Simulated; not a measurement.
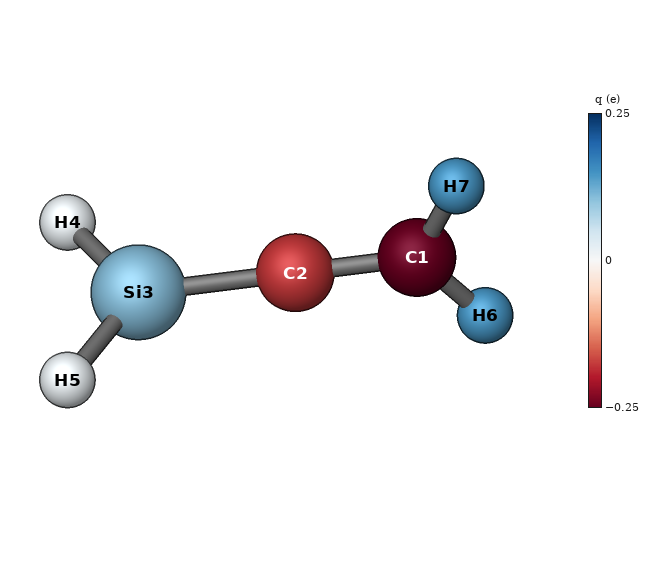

Atoms are coloured by their Mulliken charges. The computed structure is the end point of a PBE0-D4/def2-TZVP optimisation. No frequency run is at hand to confirm it as a minimum. Level of theory: RKS PBE0-D4/def2-TZVP.

List the Mulliken charges.

```
atom  value (e)
  C1      −0.25
  C2      −0.18
 Si3       0.11
  H4       0.01
  H5       0.01
  H6       0.15
  H7       0.15
```

Mulliken values depend strongly on the basis set and can even reverse the polarity of a bond.

The PBE0-D4/def2-TZVP run behind this (7 atoms in its input) took 11 s of wall time on 2 threads of Arm Neoverse V1. The host was shared, so the time is rough. The program was a development build.
